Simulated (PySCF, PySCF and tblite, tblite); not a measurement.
# butyl methyl sulfide (C₅H₁₂S): thermal averages from dynamics, part 2 of 4

PySCF and tblite. Atoms count from 0. Earlier steps stand in the parts before.

## 8. Shieldings, MD frame at 4975.5 fs, 220 K: PBE0/pcSseg-1 in chloroform

The job: settings as JSON, then the geometry in Å.

```
{"job": {"kind": "nmr", "xc": "PBE0", "basis": "pcSseg-1", "pop": false, "solvent": "chloroform"}, "charge": 0, "multiplicity": 1}
C     -2.441249    -1.604927    -4.062565
C     -0.979266    -1.920576    -3.709025
C      0.020628    -1.173776    -4.653768
C      1.410462    -1.097929    -4.092960
S      2.299671    -2.652413    -4.109256
C      2.333722    -3.022849    -5.890242
H     -3.019401    -1.691326    -3.169624
H     -2.582557    -0.604416    -4.393907
H     -2.838159    -2.295456    -4.785041
H     -0.816276    -2.995170    -3.832415
H     -0.762419    -1.678121    -2.637980
H     -0.223778    -0.146290    -4.871360
H     -0.039445    -1.661178    -5.582025
H      2.063287    -0.419415    -4.595005
H      1.352441    -0.867695    -2.947548
H      2.931008    -2.266690    -6.468399
H      2.789231    -4.008470    -6.072859
H      1.319105    -2.983365    -6.253742
```

The log of the run:

```text
coarse grid: 14496 points
cycle   1  E = -595.4263478983  dE =  3.498e-01  |g| = 3.660e-01  |ddm| = 3.568e+00
cycle   2  E = -595.4281801369  dE = -1.832e-03  |g| = 3.728e-01  |ddm| = 6.947e-01
cycle   3  E = -595.4643660764  dE = -3.619e-02  |g| = 3.238e-02  |ddm| = 3.286e-01
cycle   4  E = -595.4645996998  dE = -2.336e-04  |g| = 1.418e-02  |ddm| = 5.444e-02
cycle   5  E = -595.4646451093  dE = -4.541e-05  |g| = 3.424e-03  |ddm| = 1.853e-02
cycle   6  E = -595.4646475215  dE = -2.412e-06  |g| = 9.001e-04  |ddm| = 3.052e-03
final grid: 132256 points
cycle   7  E = -595.5044247476  dE = -3.944e-05  |g| = 9.514e-03  |ddm| = 2.899e-02
cycle   8  E = -595.5044161236  dE =  8.624e-06  |g| = 1.116e-02  |ddm| = 1.717e-02
cycle   9  E = -595.5044475378  dE = -3.141e-05  |g| = 4.796e-04  |ddm| = 9.566e-03
cycle  10  E = -595.5044475892  dE = -5.143e-08  |g| = 1.912e-04  |ddm| = 6.023e-04
cycle  11  E = -595.5044475979  dE = -8.704e-09  |g| = 3.713e-05  |ddm| = 1.635e-04
cycle  12  E = -595.5044475982  dE = -3.313e-10  |g| = 1.141e-05  |ddm| = 4.607e-05
converged SCF energy = -595.5044475982

GIAO shielding tensors (ppm)
atom      isotropic    diamagn.    paramagn.     s11        s22        s33       span
  0 C      176.311     248.318     -72.008    158.201    173.571    197.160     38.958
  1 C      157.478     246.361     -88.884    131.268    167.993    173.171     41.903
  2 C      161.938     250.977     -89.039    128.903    168.288    188.624     59.721
  3 C      145.584     247.503    -101.919    131.670    148.495    156.586     24.915
  4 S      583.935    1059.987    -476.051    434.677    554.300    762.829    328.152
  5 C      168.467     251.357     -82.890    148.385    169.366    187.651     39.266
  6 H       30.934      32.103      -1.169     25.704     28.540     38.559     12.855
  7 H       31.643      31.225       0.418     26.851     30.517     37.560     10.709
  8 H       30.885      27.206       3.680     26.096     28.765     37.796     11.700
  9 H       29.376      32.291      -2.916     24.041     31.149     32.936      8.895
 10 H       30.190      33.613      -3.422     24.601     30.957     35.014     10.413
 11 H       30.900      34.006      -3.106     24.743     30.448     37.510     12.766
 12 H       30.647      34.174      -3.527     26.031     31.298     34.610      8.580
 13 H       28.791      33.439      -4.648     21.533     29.332     35.510     13.976
 14 H       27.770      30.373      -2.604     22.550     26.767     33.992     11.442
 15 H       29.190      26.379       2.811     24.392     26.026     37.154     12.762
 16 H       29.392      26.317       3.075     24.544     26.024     37.607     13.064
 17 H       29.359      30.331      -0.973     22.898     30.035     35.143     12.245
```

It took 16 s on 1 thread of Arm Neoverse V2, shared host; peak memory 0.9 GiB.

Key values: HOMO -6.24 eV, LUMO 1.31 eV; dipole 2.33 D.

## 9. Shieldings, MD frame at 6225 fs, 220 K: PBE0/pcSseg-1 in chloroform

The job: settings as JSON, then the geometry in Å.

```
{"job": {"kind": "nmr", "xc": "PBE0", "basis": "pcSseg-1", "pop": false, "solvent": "chloroform"}, "charge": 0, "multiplicity": 1}
C     -2.994535    -1.420539    -2.727470
C     -1.530211    -1.680077    -2.473142
C     -0.550578    -0.991092    -3.365236
C      0.852239    -1.470627    -3.249257
S      1.183876    -3.269543    -3.663043
C      1.172812    -3.110542    -5.451235
H     -3.572713    -2.161203    -2.185116
H     -3.358920    -0.415626    -2.401381
H     -3.226999    -1.553259    -3.793433
H     -1.349734    -2.762000    -2.526881
H     -1.213650    -1.479051    -1.403896
H     -0.520990     0.062505    -3.152396
H     -0.849250    -1.125604    -4.393824
H      1.473704    -0.759814    -3.828644
H      1.117630    -1.288241    -2.172014
H      1.914049    -2.398704    -5.701746
H      1.431119    -4.022429    -5.946489
H      0.261867    -2.731057    -5.809251
```

The log of the run:

```text
coarse grid: 14496 points
cycle   1  E = -595.4291024975  dE =  3.995e-01  |g| = 3.821e-01  |ddm| = 3.579e+00
cycle   2  E = -595.4265160713  dE =  2.586e-03  |g| = 4.065e-01  |ddm| = 7.045e-01
cycle   3  E = -595.4694934636  dE = -4.298e-02  |g| = 3.499e-02  |ddm| = 3.542e-01
cycle   4  E = -595.4697761027  dE = -2.826e-04  |g| = 1.415e-02  |ddm| = 5.906e-02
cycle   5  E = -595.4698204557  dE = -4.435e-05  |g| = 3.583e-03  |ddm| = 1.867e-02
cycle   6  E = -595.4698230683  dE = -2.613e-06  |g| = 1.162e-03  |ddm| = 3.700e-03
final grid: 132256 points
cycle   7  E = -595.5088170442  dE = -4.045e-05  |g| = 9.617e-03  |ddm| = 2.984e-02
cycle   8  E = -595.5088065106  dE =  1.053e-05  |g| = 1.157e-02  |ddm| = 1.728e-02
cycle   9  E = -595.5088403403  dE = -3.383e-05  |g| = 4.849e-04  |ddm| = 9.780e-03
cycle  10  E = -595.5088403916  dE = -5.129e-08  |g| = 2.067e-04  |ddm| = 6.588e-04
cycle  11  E = -595.5088404017  dE = -1.011e-08  |g| = 4.984e-05  |ddm| = 1.986e-04
cycle  12  E = -595.5088404023  dE = -6.260e-10  |g| = 1.222e-05  |ddm| = 5.929e-05
converged SCF energy = -595.5088404023

GIAO shielding tensors (ppm)
atom      isotropic    diamagn.    paramagn.     s11        s22        s33       span
  0 C      170.341     243.581     -73.240    157.636    166.102    187.285     29.649
  1 C      160.359     250.796     -90.437    142.435    162.772    175.868     33.433
  2 C      158.075     249.649     -91.574    144.315    157.563    172.347     28.032
  3 C      136.608     255.451    -118.843    115.891    133.247    160.685     44.794
  4 S      583.390    1058.441    -475.051    445.856    490.648    813.664    367.807
  5 C      175.336     250.801     -75.465    152.970    175.835    197.204     44.234
  6 H       30.288      28.279       2.009     25.348     27.995     37.521     12.173
  7 H       29.832      29.313       0.519     25.624     27.201     36.670     11.047
  8 H       30.559      26.868       3.690     26.022     29.377     36.276     10.254
  9 H       29.655      32.557      -2.902     23.398     30.965     34.603     11.205
 10 H       29.939      34.908      -4.969     25.199     29.256     35.362     10.162
 11 H       30.464      35.138      -4.675     24.814     29.863     36.713     11.899
 12 H       30.671      34.002      -3.331     25.467     32.146     34.401      8.933
 13 H       28.578      33.279      -4.701     22.573     28.414     34.746     12.172
 14 H       28.428      33.523      -5.096     22.625     27.953     34.705     12.079
 15 H       30.636      29.402       1.234     25.076     28.198     38.635     13.559
 16 H       30.423      26.557       3.866     25.322     26.615     39.333     14.011
 17 H       30.501      30.578      -0.077     24.036     30.105     37.361     13.325
```

Wall time 16 s (1 thread of Arm Neoverse V2, shared host); peak memory 0.92 GiB.

This run: HOMO -6.41 eV, LUMO 1.12 eV; dipole 2.20 D.

## 10. Shieldings, MD frame at 7476 fs, 220 K: PBE0/pcSseg-1 in chloroform

The job: settings as JSON, then the geometry in Å.

```
{"job": {"kind": "nmr", "xc": "PBE0", "basis": "pcSseg-1", "pop": false, "solvent": "chloroform"}, "charge": 0, "multiplicity": 1}
C     -3.038468    -2.953090    -3.027484
C     -1.643794    -3.541650    -3.065886
C     -0.803034    -2.984402    -4.196559
C      0.712508    -3.255430    -4.154493
S      1.095369    -4.966243    -3.698066
C      0.226870    -5.880184    -5.005197
H     -3.595456    -3.318720    -2.133026
H     -2.988230    -1.883162    -2.935311
H     -3.540016    -3.182268    -3.886257
H     -1.708872    -4.653273    -3.230738
H     -1.188789    -3.399405    -2.111259
H     -0.906494    -1.907835    -4.249428
H     -1.128510    -3.476763    -5.095542
H      1.128182    -3.114573    -5.102832
H      1.232871    -2.642749    -3.425819
H     -0.005357    -5.274373    -5.919246
H      0.847659    -6.680834    -5.334628
H     -0.713585    -6.229631    -4.579500
```

The log of the run:

```text
coarse grid: 14496 points
cycle   1  E = -595.4254299804  dE =  4.271e-01  |g| = 3.776e-01  |ddm| = 3.601e+00
cycle   2  E = -595.4258543394  dE = -4.244e-04  |g| = 3.903e-01  |ddm| = 7.125e-01
cycle   3  E = -595.4654621676  dE = -3.961e-02  |g| = 3.532e-02  |ddm| = 3.463e-01
cycle   4  E = -595.4657465264  dE = -2.844e-04  |g| = 1.418e-02  |ddm| = 5.896e-02
cycle   5  E = -595.4657913170  dE = -4.479e-05  |g| = 3.410e-03  |ddm| = 1.791e-02
cycle   6  E = -595.4657937749  dE = -2.458e-06  |g| = 8.523e-04  |ddm| = 2.903e-03
final grid: 132256 points
cycle   7  E = -595.5052853376  dE = -4.880e-05  |g| = 9.977e-03  |ddm| = 3.147e-02
cycle   8  E = -595.5052759725  dE =  9.365e-06  |g| = 1.168e-02  |ddm| = 1.759e-02
cycle   9  E = -595.5053103274  dE = -3.435e-05  |g| = 4.952e-04  |ddm| = 9.941e-03
cycle  10  E = -595.5053103830  dE = -5.558e-08  |g| = 1.926e-04  |ddm| = 6.956e-04
cycle  11  E = -595.5053103916  dE = -8.617e-09  |g| = 4.178e-05  |ddm| = 1.598e-04
cycle  12  E = -595.5053103920  dE = -4.363e-10  |g| = 8.515e-06  |ddm| = 4.775e-05
converged SCF energy = -595.5053103920

GIAO shielding tensors (ppm)
atom      isotropic    diamagn.    paramagn.     s11        s22        s33       span
  0 C      173.959     248.883     -74.924    157.710    172.327    191.841     34.132
  1 C      163.696     247.769     -84.072    157.538    164.352    169.198     11.660
  2 C      158.861     249.065     -90.204    130.726    168.233    177.623     46.898
  3 C      151.207     244.158     -92.950    137.787    152.590    163.245     25.458
  4 S      600.219    1058.981    -458.762    448.069    552.596    799.993    351.924
  5 C      170.795     251.369     -80.574    148.926    169.740    193.720     44.794
  6 H       29.919      29.848       0.071     25.066     27.161     37.530     12.464
  7 H       31.289      34.246      -2.957     26.678     29.474     37.714     11.035
  8 H       32.393      30.043       2.350     27.836     30.716     38.627     10.791
  9 H       29.532      32.298      -2.766     23.405     31.176     34.015     10.610
 10 H       30.984      35.561      -4.578     25.005     32.102     35.844     10.839
 11 H       30.600      34.480      -3.880     24.542     30.525     36.733     12.191
 12 H       30.235      35.038      -4.803     26.098     30.821     33.787      7.688
 13 H       29.917      32.377      -2.459     23.226     29.789     36.738     13.512
 14 H       29.565      32.143      -2.578     23.677     27.910     37.109     13.432
 15 H       29.271      27.782       1.488     24.426     28.104     35.282     10.856
 16 H       29.888      25.521       4.367     24.009     26.959     38.695     14.686
 17 H       29.092      29.665      -0.572     23.193     27.863     36.221     13.028
```

It took 16 s on 1 thread of Arm Neoverse V2, shared host; peak memory 0.99 GiB.

In short: HOMO -6.22 eV, LUMO 1.15 eV; dipole 2.27 D.

## 11. Langevin dynamics, 350 K

The job: settings as JSON, then the geometry in Å.

```
{"job": {"dt": 1.5, "steps": 5000, "equilibration": 400, "friction": 0.005, "h_mass": 4.0, "temperature": 350, "xc": "GFN2-xTB", "basis": "xTB", "kind": "md"}, "charge": 0, "multiplicity": 1}
C     -2.430139     0.897797    -0.248547
C     -1.338834    -0.121134    -0.548924
C     -0.410938    -0.326252     0.645286
C      0.708542    -1.310456     0.341494
S      1.842602    -0.747014    -0.972234
C      2.760656     0.533173    -0.070831
H     -3.028791     0.578227     0.602225
H     -1.995919     1.867817    -0.015243
H     -3.087726     1.015273    -1.106260
H     -0.748889     0.213861    -1.404492
H     -1.794414    -1.077310    -0.816255
H     -0.983769    -0.711812     1.493521
H      0.013116     0.634681     0.946433
H      1.315066    -1.510041     1.225986
H      0.301641    -2.250859    -0.029563
H      3.541099     0.883140    -0.737900
H      2.100586     1.356499     0.185770
H      3.201073     0.099679     0.822918
```

The log of the run:

```text
t/fs     T/K   E - E0/eV
     0.0    301.0    -0.0000
   337.5    387.7     0.7113
   675.0    415.8     0.6260
  1012.5    277.3     0.4667
  1350.0    238.9     0.6857
  1687.5    328.1     0.8499
  2025.0    456.4     0.8073
  2362.5    374.6     0.7802
  2700.0    454.7     0.5803
  3037.5    372.5     0.5906
  3375.0    372.2     0.8726
  3712.5    302.1     0.8384
  4050.0    288.3     0.7535
  4387.5    252.9     0.7181
  4725.0    268.6     0.7083
  5062.5    282.0     0.5465
  5400.0    272.1     0.6391
  5737.5    285.9     1.0353
  6075.0    340.6     0.7737
  6412.5    365.7     0.8442
  6750.0    241.8     0.6523
  7087.5    325.0     0.6523
  7425.0    331.2     0.6878
  7762.5    327.0     0.7034
  8100.0    430.1     0.7600
```

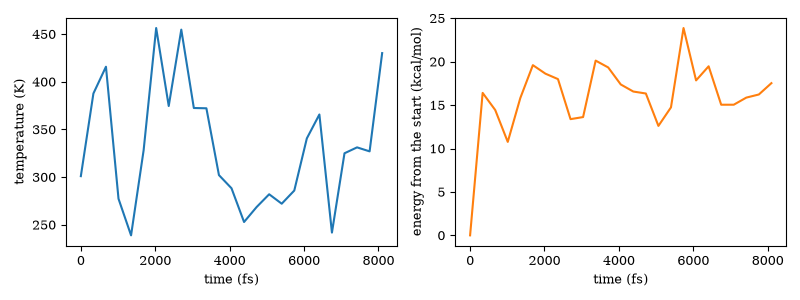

Temperature and potential energy of the stored frames.

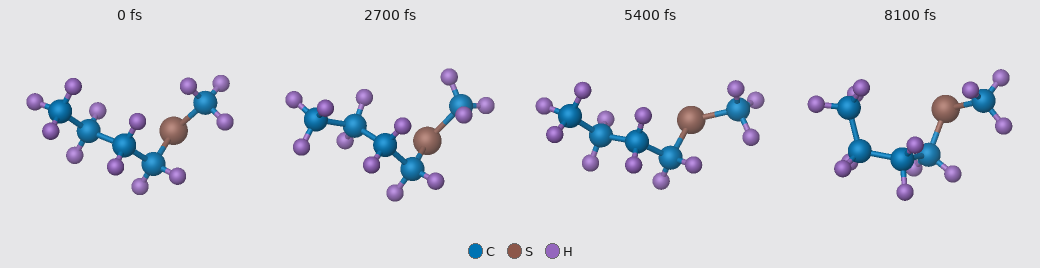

Frames of the run.

## 12. Shieldings, MD frame at 1224 fs, 350 K: PBE0/pcSseg-1 in chloroform

The job: settings as JSON, then the geometry in Å.

```
{"job": {"kind": "nmr", "xc": "PBE0", "basis": "pcSseg-1", "pop": false, "solvent": "chloroform"}, "charge": 0, "multiplicity": 1}
C     -0.652886     2.446285     0.638016
C     -0.125954     1.371067    -0.340780
C      0.959512     0.446181     0.335513
C      1.193977    -0.887950    -0.492528
S      1.757108    -0.645330    -2.168678
C      3.438447    -0.371115    -1.722629
H     -1.055453     1.984654     1.538120
H      0.197458     3.090901     0.896074
H     -1.472457     2.914016     0.111174
H      0.329193     1.823478    -1.221112
H     -0.919724     0.715288    -0.717026
H      0.638863     0.067613     1.297518
H      1.879996     1.043294     0.348928
H      1.934686    -1.520081     0.083401
H      0.243388    -1.347702    -0.632773
H      3.804991    -1.452676    -1.540912
H      3.959945     0.009780    -2.567369
H      3.686388     0.228455    -0.872807
```

The log of the run:

```text
coarse grid: 14496 points
cycle   1  E = -595.4211609627  dE =  3.000e-01  |g| = 3.554e-01  |ddm| = 3.556e+00
cycle   2  E = -595.4214725514  dE = -3.116e-04  |g| = 3.701e-01  |ddm| = 6.830e-01
cycle   3  E = -595.4574502899  dE = -3.598e-02  |g| = 3.095e-02  |ddm| = 3.247e-01
cycle   4  E = -595.4576646087  dE = -2.143e-04  |g| = 1.372e-02  |ddm| = 5.336e-02
cycle   5  E = -595.4577076114  dE = -4.300e-05  |g| = 3.151e-03  |ddm| = 1.809e-02
cycle   6  E = -595.4577096320  dE = -2.021e-06  |g| = 8.553e-04  |ddm| = 2.779e-03
final grid: 132256 points
cycle   7  E = -595.4989908361  dE = -4.169e-05  |g| = 9.475e-03  |ddm| = 2.909e-02
cycle   8  E = -595.4989822883  dE =  8.548e-06  |g| = 1.112e-02  |ddm| = 1.712e-02
cycle   9  E = -595.4990135345  dE = -3.125e-05  |g| = 4.874e-04  |ddm| = 9.517e-03
cycle  10  E = -595.4990135865  dE = -5.199e-08  |g| = 2.071e-04  |ddm| = 6.571e-04
cycle  11  E = -595.4990135969  dE = -1.037e-08  |g| = 4.148e-05  |ddm| = 1.818e-04
cycle  12  E = -595.4990135973  dE = -4.145e-10  |g| = 1.172e-05  |ddm| = 5.422e-05
converged SCF energy = -595.4990135973

GIAO shielding tensors (ppm)
atom      isotropic    diamagn.    paramagn.     s11        s22        s33       span
  0 C      170.759     248.022     -77.263    159.239    166.722    186.317     27.078
  1 C      155.427     250.728     -95.301    138.280    159.250    168.751     30.470
  2 C      149.426     250.857    -101.431    123.405    157.015    167.859     44.454
  3 C      140.388     250.879    -110.491    121.727    148.023    151.414     29.687
  4 S      607.700    1057.816    -450.117    484.195    545.482    793.422    309.228
  5 C      169.340     246.090     -76.750    148.842    169.855    189.322     40.480
  6 H       30.725      30.480       0.245     26.406     29.163     36.607     10.201
  7 H       30.236      28.659       1.577     25.777     28.715     36.216     10.439
  8 H       30.224      28.516       1.709     25.025     27.906     37.742     12.717
  9 H       29.793      32.691      -2.897     24.175     31.510     33.694      9.519
 10 H       30.719      33.609      -2.890     25.573     31.732     34.853      9.280
 11 H       30.357      33.959      -3.602     24.726     30.210     36.135     11.409
 12 H       29.569      33.607      -4.038     25.246     30.236     33.226      7.979
 13 H       28.346      31.406      -3.060     22.786     27.733     34.518     11.732
 14 H       29.548      33.180      -3.632     23.970     28.815     35.860     11.891
 15 H       27.374      25.864       1.510     20.090     25.929     36.102     16.012
 16 H       30.413      27.538       2.875     25.069     27.025     39.146     14.076
 17 H       30.201      30.386      -0.186     24.763     29.636     36.203     11.441
```

Run time: 16 s. Hardware: 1 thread of Arm Neoverse V2, shared host; peak memory 0.92 GiB.

Key values: HOMO -6.16 eV, LUMO 1.16 eV; dipole 1.90 D.

## 13. Shieldings, MD frame at 2475 fs, 350 K: PBE0/pcSseg-1 in chloroform

The job: settings as JSON, then the geometry in Å.

```
{"job": {"kind": "nmr", "xc": "PBE0", "basis": "pcSseg-1", "pop": false, "solvent": "chloroform"}, "charge": 0, "multiplicity": 1}
C     -0.782228     0.642056     0.534224
C     -0.519322    -0.573786    -0.290022
C      0.612604    -1.401390     0.245745
C      1.080441    -2.484993    -0.895133
S      1.820554    -1.749196    -2.379990
C      3.230798    -0.972498    -1.647454
H     -0.780209     0.265785     1.577065
H     -0.010925     1.414552     0.435147
H     -1.697836     1.153863     0.211656
H     -0.461471    -0.482630    -1.382041
H     -1.343822    -1.327700    -0.202204
H      0.377594    -2.013839     1.121018
H      1.357411    -0.666171     0.482539
H      1.805408    -3.193470    -0.539894
H      0.188336    -3.026225    -1.146166
H      3.206209    -1.240673    -0.597409
H      4.171380    -1.139767    -2.203105
H      3.026880     0.048112    -1.474276
```

The log of the run:

```text
coarse grid: 14496 points
cycle   1  E = -595.4098786018  dE =  3.889e-01  |g| = 3.667e-01  |ddm| = 3.577e+00
cycle   2  E = -595.4079787840  dE =  1.900e-03  |g| = 3.904e-01  |ddm| = 6.946e-01
cycle   3  E = -595.4476803496  dE = -3.970e-02  |g| = 3.626e-02  |ddm| = 3.433e-01
cycle   4  E = -595.4479792520  dE = -2.989e-04  |g| = 1.442e-02  |ddm| = 5.640e-02
cycle   5  E = -595.4480258640  dE = -4.661e-05  |g| = 3.772e-03  |ddm| = 1.737e-02
cycle   6  E = -595.4480289980  dE = -3.134e-06  |g| = 1.209e-03  |ddm| = 3.663e-03
final grid: 132256 points
cycle   7  E = -595.4887674414  dE = -4.277e-05  |g| = 1.045e-02  |ddm| = 3.145e-02
cycle   8  E = -595.4887553953  dE =  1.205e-05  |g| = 1.253e-02  |ddm| = 1.943e-02
cycle   9  E = -595.4887950079  dE = -3.961e-05  |g| = 5.232e-04  |ddm| = 1.090e-02
cycle  10  E = -595.4887950677  dE = -5.978e-08  |g| = 2.068e-04  |ddm| = 6.871e-04
cycle  11  E = -595.4887950778  dE = -1.014e-08  |g| = 5.603e-05  |ddm| = 2.050e-04
cycle  12  E = -595.4887950786  dE = -7.883e-10  |g| = 1.265e-05  |ddm| = 6.373e-05
converged SCF energy = -595.4887950786

GIAO shielding tensors (ppm)
atom      isotropic    diamagn.    paramagn.     s11        s22        s33       span
  0 C      169.812     247.528     -77.717    156.283    165.288    187.864     31.581
  1 C      167.446     247.312     -79.866    149.570    165.442    187.326     37.756
  2 C      150.649     250.189     -99.540    131.204    149.291    171.454     40.250
  3 C      141.776     247.793    -106.017    122.471    144.649    158.209     35.738
  4 S      625.122    1055.978    -430.856    467.594    568.668    839.105    371.511
  5 C      174.238     259.720     -85.483    150.449    169.889    202.375     51.926
  6 H       29.963      29.993      -0.030     24.974     28.547     36.368     11.394
  7 H       30.499      30.753      -0.255     26.337     29.090     36.069      9.732
  8 H       29.902      29.219       0.683     24.995     27.084     37.628     12.633
  9 H       29.890      31.171      -1.281     24.182     30.498     34.989     10.807
 10 H       29.824      31.500      -1.676     24.838     28.793     35.840     11.002
 11 H       29.850      32.043      -2.193     24.869     28.577     36.104     11.235
 12 H       30.738      33.492      -2.755     26.335     31.838     34.040      7.706
 13 H       28.961      29.495      -0.534     21.939     29.195     35.749     13.811
 14 H       30.068      30.116      -0.048     24.486     28.912     36.806     12.320
 15 H       30.104      31.643      -1.539     24.703     30.665     34.944     10.241
 16 H       28.987      27.988       0.999     23.006     25.755     38.199     15.193
 17 H       30.090      34.076      -3.986     24.166     28.748     37.356     13.190
```

It took 16 s on 1 thread of Arm Neoverse V2, shared host; peak memory 0.98 GiB.

Key values: HOMO -6.23 eV, LUMO 1.35 eV; dipole 2.29 D.

(Part 2 of 4 ends here.)
